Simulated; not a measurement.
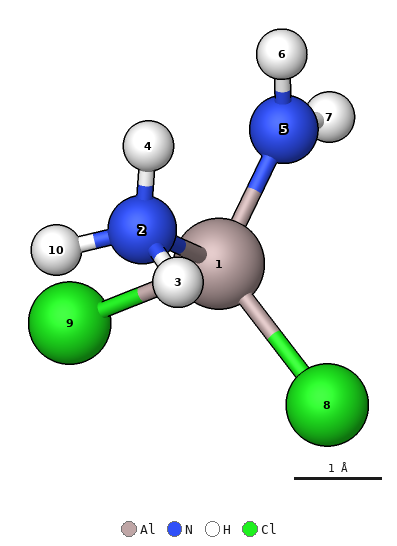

**Figure 1.** The starting structure (ball-and-stick view, seen at a tilt; atoms are numbered from 1 in the order of the input). Sticks mark near contacts.

AlN$_{2}$H$_{5}$Cl$_{2}$: molecular dynamics (part 1 of 3)

- system: AlN$_{2}$H$_{5}$Cl$_{2}$
- method: RKS B3LYP-D4/def2-SVP

It belongs to a series of runs on one base structure; here: dynamics from the highest image of the converged band. Figures and captions count atoms from 1; the log counts them from 0 in places.

Input:
```yaml
crystal:
  periodic: [false, false, false]
  atoms:
    - { symbol: Al, position_ang: [-0.066051, 0.781697, 0.038252] }
    - { symbol: "N", position_ang: [-0.06549, 0.003352, 1.913233] }
    - { symbol: H, position_ang: [-0.871029, -0.622051, 2.005868] }
    - { symbol: H, position_ang: [0.775738, -0.515089, 2.176444] }
    - { symbol: "N", position_ang: [1.481915, 0.21793, -0.650293] }
    - { symbol: H, position_ang: [2.185584, -0.353447, -0.196033] }
    - { symbol: H, position_ang: [1.792177, 0.442728, -1.590237] }
    - { symbol: Cl, position_ang: [-1.905831, -0.073757, -0.670123] }
    - { symbol: Cl, position_ang: [-0.298569, 2.857836, 0.545537] }
    - { symbol: H, position_ang: [-0.185444, 0.774701, 2.576352] }
basis:
  gaussian: { orbitals: def2-SVP }
hamiltonian:
  xc: b3lyp
  dispersion: d4
md:
  timestep: 0.5
  n_steps: 200
  ensemble: nve
  temperature: 100.0
  initial_velocities: maxwell_boltzmann
  seed: 11443
```

Hardware: 2 threads of Arm Neoverse V2, 24 GiB of memory available, shared host.

Run as:
```bash
dft run input.yaml --threads 2 --pin off --max-ram 3072MiB --backend cpu --events-out ev --progress --plain --runs-dir out
```

What the program printed:
```
Engine: dft, aarch64-unknown-linux-gnu
Functional definition: B3LYP
  parameter a0 = 0.2
  parameter ax = 0.72
  parameter ac = 0.81
  exchange = (1 - a0 - ax)*slater_x + ax*b88_x + a0*exact_x
  correlation = (1 - ac)*vwn_rpa_c + ac*lyp_c
1100 factors; integrals over basis functions are off by at most 3.3e-4 eV
mean field evaluation 1: about -34688.2679 eV, gradient 7.4e1 eV
mean field evaluation 2: about -34673.7826 eV, gradient 1.0e2 eV
mean field evaluation 4: about -34698.9613 eV, gradient 5.2e0 eV
mean field evaluation 8: about -34699.0316 eV, gradient 7.0e-2 eV
mean field -34699.03163275 eV, -1275.1658926552 hartree, gradient 4.4e-5 eV, S^2 0.000000; 0 other end points of the search recorded, 0 dependent functions left out
the calculation of the forces begins
reference -34699.03189377 eV, -1275.1659022476 hartree; 33, 33 occupied and 74, 74 virtual orbitals, 1100 factors
md step     0: t =     0.00 fs  T =   100.0 K  F+E_penalty+E_count = -34699.44372478 eV  E_kin = 0.103408 eV  conserved = -34699.34031678 eV  (24 SCF iters)
these checks for a lower state are left out or cut short: starts, cluster_reference, orbital_swaps, neighbouring_geometries, increment
1100 factors; integrals over basis functions are off by at most 3.2e-4 eV
mean field evaluation 16: about -34699.0114 eV, gradient 6.3e-1 eV
mean field -34699.02855226 eV, -1275.1657794492 hartree, gradient 1.2e-5 eV, S^2 0.000000; 0 other end points of the search recorded, 0 dependent functions left out
the calculation of the forces begins
reference -34699.02881290 eV, -1275.1657890275 hartree; 33, 33 occupied and 74, 74 virtual orbitals, 1100 factors
md step     1: t =     0.50 fs  T =    97.4 K  F+E_penalty+E_count = -34699.44095873 eV  E_kin = 0.100705 eV  conserved = -34699.34025392 eV  (25 SCF iters)
[... from here on the SCF iterations and repeated set-up lines of each step are left out, up to the last step ...]
md step     2: t =     1.00 fs  T =    90.6 K  F+E_penalty+E_count = -34699.43379434 eV  E_kin = 0.093733 eV  conserved = -34699.34006112 eV  (25 SCF iters)
md step     3: t =     1.50 fs  T =    82.6 K  F+E_penalty+E_count = -34699.42526079 eV  E_kin = 0.085436 eV  conserved = -34699.33982477 eV  (25 SCF iters)
md step     4: t =     2.00 fs  T =    76.7 K  F+E_penalty+E_count = -34699.41902635 eV  E_kin = 0.079363 eV  conserved = -34699.33966326 eV  (23 SCF iters)
md step     5: t =     2.50 fs  T =    75.4 K  F+E_penalty+E_count = -34699.41758663 eV  E_kin = 0.077926 eV  conserved = -34699.33966065 eV  (23 SCF iters)
md step     6: t =     3.00 fs  T =    78.5 K  F+E_penalty+E_count = -34699.42098977 eV  E_kin = 0.081175 eV  conserved = -34699.33981446 eV  (23 SCF iters)
md step     7: t =     3.50 fs  T =    84.0 K  F+E_penalty+E_count = -34699.42686966 eV  E_kin = 0.086831 eV  conserved = -34699.34003871 eV  (23 SCF iters)
md step     8: t =     4.00 fs  T =    88.5 K  F+E_penalty+E_count = -34699.43174668 eV  E_kin = 0.091528 eV  conserved = -34699.34021835 eV  (23 SCF iters)
md step     9: t =     4.50 fs  T =    89.5 K  F+E_penalty+E_count = -34699.43279112 eV  E_kin = 0.092519 eV  conserved = -34699.34027245 eV  (24 SCF iters)
md step    10: t =     5.00 fs  T =    86.0 K  F+E_penalty+E_count = -34699.42909237 eV  E_kin = 0.088906 eV  conserved = -34699.34018662 eV  (25 SCF iters)
md step    11: t =     5.50 fs  T =    79.2 K  F+E_penalty+E_count = -34699.42191600 eV  E_kin = 0.081909 eV  conserved = -34699.34000711 eV  (23 SCF iters)
md step    12: t =     6.00 fs  T =    71.8 K  F+E_penalty+E_count = -34699.41401014 eV  E_kin = 0.074198 eV  conserved = -34699.33981222 eV  (23 SCF iters)
md step    13: t =     6.50 fs  T =    66.4 K  F+E_penalty+E_count = -34699.40838975 eV  E_kin = 0.068710 eV  conserved = -34699.33967963 eV  (23 SCF iters)
md step    14: t =     7.00 fs  T =    65.2 K  F+E_penalty+E_count = -34699.40711614 eV  E_kin = 0.067457 eV  conserved = -34699.33965956 eV  (24 SCF iters)
md step    15: t =     7.50 fs  T =    68.4 K  F+E_penalty+E_count = -34699.41050206 eV  E_kin = 0.070743 eV  conserved = -34699.33975946 eV  (23 SCF iters)
md step    16: t =     8.00 fs  T =    74.5 K  F+E_penalty+E_count = -34699.41699293 eV  E_kin = 0.077051 eV  conserved = -34699.33994207 eV  (24 SCF iters)
md step    17: t =     8.50 fs  T =    80.9 K  F+E_penalty+E_count = -34699.42375663 eV  E_kin = 0.083619 eV  conserved = -34699.34013725 eV  (25 SCF iters)
md step    18: t =     9.00 fs  T =    84.6 K  F+E_penalty+E_count = -34699.42779255 eV  E_kin = 0.087528 eV  conserved = -34699.34026457 eV  (25 SCF iters)
md step    19: t =     9.50 fs  T =    84.1 K  F+E_penalty+E_count = -34699.42718684 eV  E_kin = 0.086922 eV  conserved = -34699.34026448 eV  (25 SCF iters)
md step    20: t =    10.00 fs  T =    79.2 K  F+E_penalty+E_count = -34699.42202114 eV  E_kin = 0.081893 eV  conserved = -34699.34012862 eV  (25 SCF iters)
md step    21: t =    10.50 fs  T =    72.1 K  F+E_penalty+E_count = -34699.41446887 eV  E_kin = 0.074554 eV  conserved = -34699.33991450 eV  (25 SCF iters)
md step    22: t =    11.00 fs  T =    65.9 K  F+E_penalty+E_count = -34699.40788171 eV  E_kin = 0.068156 eV  conserved = -34699.33972575 eV  (25 SCF iters)
md step    23: t =    11.50 fs  T =    63.4 K  F+E_penalty+E_count = -34699.40518760 eV  E_kin = 0.065528 eV  conserved = -34699.33965941 eV  (24 SCF iters)
md step    24: t =    12.00 fs  T =    65.4 K  F+E_penalty+E_count = -34699.40741221 eV  E_kin = 0.067664 eV  conserved = -34699.33974825 eV  (23 SCF iters)
md step    25: t =    12.50 fs  T =    70.8 K  F+E_penalty+E_count = -34699.41317903 eV  E_kin = 0.073237 eV  conserved = -34699.33994165 eV  (24 SCF iters)
md step    26: t =    13.00 fs  T =    76.7 K  F+E_penalty+E_count = -34699.41947600 eV  E_kin = 0.079338 eV  conserved = -34699.34013836 eV  (23 SCF iters)
md step    27: t =    13.50 fs  T =    80.2 K  F+E_penalty+E_count = -34699.42320307 eV  E_kin = 0.082958 eV  conserved = -34699.34024516 eV  (25 SCF iters)
md step    28: t =    14.00 fs  T =    79.7 K  F+E_penalty+E_count = -34699.42262150 eV  E_kin = 0.082401 eV  conserved = -34699.34022072 eV  (25 SCF iters)
md step    29: t =    14.50 fs  T =    75.4 K  F+E_penalty+E_count = -34699.41802202 eV  E_kin = 0.077937 eV  conserved = -34699.34008535 eV  (24 SCF iters)
md step    30: t =    15.00 fs  T =    69.2 K  F+E_penalty+E_count = -34699.41144093 eV  E_kin = 0.071539 eV  conserved = -34699.33990165 eV  (23 SCF iters)
md step    31: t =    15.50 fs  T =    63.8 K  F+E_penalty+E_count = -34699.40569968 eV  E_kin = 0.065955 eV  conserved = -34699.33974435 eV  (23 SCF iters)
md step    32: t =    16.00 fs  T =    61.5 K  F+E_penalty+E_count = -34699.40323902 eV  E_kin = 0.063567 eV  conserved = -34699.33967171 eV  (23 SCF iters)
md step    33: t =    16.50 fs  T =    63.3 K  F+E_penalty+E_count = -34699.40519630 eV  E_kin = 0.065488 eV  conserved = -34699.33970793 eV  (24 SCF iters)
md step    34: t =    17.00 fs  T =    68.8 K  F+E_penalty+E_count = -34699.41101782 eV  E_kin = 0.071180 eV  conserved = -34699.33983755 eV  (23 SCF iters)
md step    35: t =    17.50 fs  T =    76.1 K  F+E_penalty+E_count = -34699.41869998 eV  E_kin = 0.078688 eV  conserved = -34699.34001159 eV  (24 SCF iters)
md step    36: t =    18.00 fs  T =    82.6 K  F+E_penalty+E_count = -34699.42556419 eV  E_kin = 0.085402 eV  conserved = -34699.34016259 eV  (25 SCF iters)
md step    37: t =    18.50 fs  T =    86.2 K  F+E_penalty+E_count = -34699.42931838 eV  E_kin = 0.089091 eV  conserved = -34699.34022697 eV  (25 SCF iters)
md step    38: t =    19.00 fs  T =    85.9 K  F+E_penalty+E_count = -34699.42904117 eV  E_kin = 0.088869 eV  conserved = -34699.34017172 eV  (25 SCF iters)
md step    39: t =    19.50 fs  T =    82.8 K  F+E_penalty+E_count = -34699.42566981 eV  E_kin = 0.085654 eV  conserved = -34699.34001619 eV  (25 SCF iters)
md step    40: t =    20.00 fs  T =    79.1 K  F+E_penalty+E_count = -34699.42167065 eV  E_kin = 0.081838 eV  conserved = -34699.33983267 eV  (25 SCF iters)
md step    41: t =    20.50 fs  T =    77.6 K  F+E_penalty+E_count = -34699.41990784 eV  E_kin = 0.080193 eV  conserved = -34699.33971480 eV  (25 SCF iters)
md step    42: t =    21.00 fs  T =    79.8 K  F+E_penalty+E_count = -34699.42220748 eV  E_kin = 0.082482 eV  conserved = -34699.33972551 eV  (25 SCF iters)
md step    43: t =    21.50 fs  T =    85.6 K  F+E_penalty+E_count = -34699.42840146 eV  E_kin = 0.088543 eV  conserved = -34699.33985885 eV  (25 SCF iters)
md step    44: t =    22.00 fs  T =    93.2 K  F+E_penalty+E_count = -34699.43641755 eV  E_kin = 0.096373 eV  conserved = -34699.34004444 eV  (24 SCF iters)
md step    45: t =    22.50 fs  T =    99.8 K  F+E_penalty+E_count = -34699.44335127 eV  E_kin = 0.103161 eV  conserved = -34699.34019000 eV  (25 SCF iters)
md step    46: t =    23.00 fs  T =   103.1 K  F+E_penalty+E_count = -34699.44688512 eV  E_kin = 0.106654 eV  conserved = -34699.34023082 eV  (27 SCF iters)
md step    47: t =    23.50 fs  T =   102.7 K  F+E_penalty+E_count = -34699.44630485 eV  E_kin = 0.106148 eV  conserved = -34699.34015649 eV  (28 SCF iters)
md step    48: t =    24.00 fs  T =    99.3 K  F+E_penalty+E_count = -34699.44268704 eV  E_kin = 0.102680 eV  conserved = -34699.34000744 eV  (25 SCF iters)
md step    49: t =    24.50 fs  T =    95.2 K  F+E_penalty+E_count = -34699.43829450 eV  E_kin = 0.098444 eV  conserved = -34699.33985046 eV  (25 SCF iters)
md step    50: t =    25.00 fs  T =    92.6 K  F+E_penalty+E_count = -34699.43554695 eV  E_kin = 0.095798 eV  conserved = -34699.33974885 eV  (25 SCF iters)
md step    51: t =    25.50 fs  T =    93.1 K  F+E_penalty+E_count = -34699.43603184 eV  E_kin = 0.096293 eV  conserved = -34699.33973915 eV  (24 SCF iters)
md step    52: t =    26.00 fs  T =    96.8 K  F+E_penalty+E_count = -34699.43992438 eV  E_kin = 0.100103 eV  conserved = -34699.33982117 eV  (24 SCF iters)
md step    53: t =    26.50 fs  T =   102.5 K  F+E_penalty+E_count = -34699.44598462 eV  E_kin = 0.106024 eV  conserved = -34699.33996053 eV  (24 SCF iters)
md step    54: t =    27.00 fs  T =   108.3 K  F+E_penalty+E_count = -34699.45209454 eV  E_kin = 0.111993 eV  conserved = -34699.34010120 eV  (24 SCF iters)
md step    55: t =    27.50 fs  T =   112.1 K  F+E_penalty+E_count = -34699.45613752 eV  E_kin = 0.115953 eV  conserved = -34699.34018410 eV  (24 SCF iters)
md step    56: t =    28.00 fs  T =   112.9 K  F+E_penalty+E_count = -34699.45691564 eV  E_kin = 0.116746 eV  conserved = -34699.34017007 eV  (26 SCF iters)
md step    57: t =    28.50 fs  T =   110.9 K  F+E_penalty+E_count = -34699.45473989 eV  E_kin = 0.114679 eV  conserved = -34699.34006111 eV  (24 SCF iters)
md step    58: t =    29.00 fs  T =   107.8 K  F+E_penalty+E_count = -34699.45137239 eV  E_kin = 0.111465 eV  conserved = -34699.33990699 eV  (23 SCF iters)
md step    59: t =    29.50 fs  T =   105.8 K  F+E_penalty+E_count = -34699.44923833 eV  E_kin = 0.109453 eV  conserved = -34699.33978545 eV  (24 SCF iters)
md step    60: t =    30.00 fs  T =   106.8 K  F+E_penalty+E_count = -34699.45022727 eV  E_kin = 0.110467 eV  conserved = -34699.33976035 eV  (24 SCF iters)
md step    61: t =    30.50 fs  T =   111.1 K  F+E_penalty+E_count = -34699.45471793 eV  E_kin = 0.114874 eV  conserved = -34699.33984410 eV  (24 SCF iters)
md step    62: t =    31.00 fs  T =   117.4 K  F+E_penalty+E_count = -34699.46138768 eV  E_kin = 0.121396 eV  conserved = -34699.33999157 eV  (27 SCF iters)
md step    63: t =    31.50 fs  T =   123.6 K  F+E_penalty+E_count = -34699.46789955 eV  E_kin = 0.127771 eV  conserved = -34699.34012856 eV  (27 SCF iters)
md step    64: t =    32.00 fs  T =   127.5 K  F+E_penalty+E_count = -34699.47204551 eV  E_kin = 0.131853 eV  conserved = -34699.34019249 eV  (28 SCF iters)
md step    65: t =    32.50 fs  T =   128.2 K  F+E_penalty+E_count = -34699.47272720 eV  E_kin = 0.132566 eV  conserved = -34699.34016075 eV  (29 SCF iters)
md step    66: t =    33.00 fs  T =   126.0 K  F+E_penalty+E_count = -34699.47033123 eV  E_kin = 0.130276 eV  conserved = -34699.34005507 eV  (29 SCF iters)
md step    67: t =    33.50 fs  T =   122.3 K  F+E_penalty+E_count = -34699.46641738 eV  E_kin = 0.126492 eV  conserved = -34699.33992560 eV  (29 SCF iters)
md step    68: t =    34.00 fs  T =   119.1 K  F+E_penalty+E_count = -34699.46295414 eV  E_kin = 0.123128 eV  conserved = -34699.33982625 eV  (29 SCF iters)
md step    69: t =    34.50 fs  T =   117.7 K  F+E_penalty+E_count = -34699.46148040 eV  E_kin = 0.121687 eV  conserved = -34699.33979334 eV  (23 SCF iters)
md step    70: t =    35.00 fs  T =   118.7 K  F+E_penalty+E_count = -34699.46253030 eV  E_kin = 0.122696 eV  conserved = -34699.33983454 eV  (23 SCF iters)
md step    71: t =    35.50 fs  T =   121.4 K  F+E_penalty+E_count = -34699.46550032 eV  E_kin = 0.125571 eV  conserved = -34699.33992962 eV  (23 SCF iters)
md step    72: t =    36.00 fs  T =   124.7 K  F+E_penalty+E_count = -34699.46895942 eV  E_kin = 0.128921 eV  conserved = -34699.34003863 eV  (29 SCF iters)
md step    73: t =    36.50 fs  T =   126.8 K  F+E_penalty+E_count = -34699.47127245 eV  E_kin = 0.131157 eV  conserved = -34699.34011510 eV  (28 SCF iters)
md step    74: t =    37.00 fs  T =   126.9 K  F+E_penalty+E_count = -34699.47132362 eV  E_kin = 0.131201 eV  conserved = -34699.34012257 eV  (29 SCF iters)
md step    75: t =    37.50 fs  T =   124.8 K  F+E_penalty+E_count = -34699.46907258 eV  E_kin = 0.129020 eV  conserved = -34699.34005215 eV  (28 SCF iters)
md step    76: t =    38.00 fs  T =   121.6 K  F+E_penalty+E_count = -34699.46567221 eV  E_kin = 0.125740 eV  conserved = -34699.33993257 eV  (28 SCF iters)
md step    77: t =    38.50 fs  T =   119.1 K  F+E_penalty+E_count = -34699.46300576 eV  E_kin = 0.123184 eV  conserved = -34699.33982213 eV  (23 SCF iters)
md step    78: t =    39.00 fs  T =   119.0 K  F+E_penalty+E_count = -34699.46278719 eV  E_kin = 0.123008 eV  conserved = -34699.33977944 eV  (24 SCF iters)
md step    79: t =    39.50 fs  T =   121.7 K  F+E_penalty+E_count = -34699.46567264 eV  E_kin = 0.125844 eV  conserved = -34699.33982889 eV  (23 SCF iters)
md step    80: t =    40.00 fs  T =   126.6 K  F+E_penalty+E_count = -34699.47089122 eV  E_kin = 0.130945 eV  conserved = -34699.33994671 eV  (23 SCF iters)
md step    81: t =    40.50 fs  T =   132.0 K  F+E_penalty+E_count = -34699.47660835 eV  E_kin = 0.136533 eV  conserved = -34699.34007565 eV  (28 SCF iters)
md step    82: t =    41.00 fs  T =   136.0 K  F+E_penalty+E_count = -34699.48080454 eV  E_kin = 0.140648 eV  conserved = -34699.34015647 eV  (29 SCF iters)
md step    83: t =    41.50 fs  T =   137.4 K  F+E_penalty+E_count = -34699.48219364 eV  E_kin = 0.142038 eV  conserved = -34699.34015601 eV  (27 SCF iters)
md step    84: t =    42.00 fs  T =   136.0 K  F+E_penalty+E_count = -34699.48074575 eV  E_kin = 0.140666 eV  conserved = -34699.34007933 eV  (29 SCF iters)
md step    85: t =    42.50 fs  T =   133.1 K  F+E_penalty+E_count = -34699.47762198 eV  E_kin = 0.137659 eV  conserved = -34699.33996344 eV  (29 SCF iters)
md step    86: t =    43.00 fs  T =   130.3 K  F+E_penalty+E_count = -34699.47460878 eV  E_kin = 0.134750 eV  conserved = -34699.33985872 eV  (29 SCF iters)
md step    87: t =    43.50 fs  T =   129.1 K  F+E_penalty+E_count = -34699.47333693 eV  E_kin = 0.133530 eV  conserved = -34699.33980703 eV  (24 SCF iters)
md step    88: t =    44.00 fs  T =   130.4 K  F+E_penalty+E_count = -34699.47462325 eV  E_kin = 0.134797 eV  conserved = -34699.33982630 eV  (23 SCF iters)
md step    89: t =    44.50 fs  T =   133.7 K  F+E_penalty+E_count = -34699.47818214 eV  E_kin = 0.138276 eV  conserved = -34699.33990592 eV  (29 SCF iters)
```

Timing: the B3LYP-D4/def2-SVP dynamics run behind this (10 atoms in its input) took 10 min of wall time on 2 threads of Arm Neoverse V2. The machine was shared with other jobs. The program was a development build.
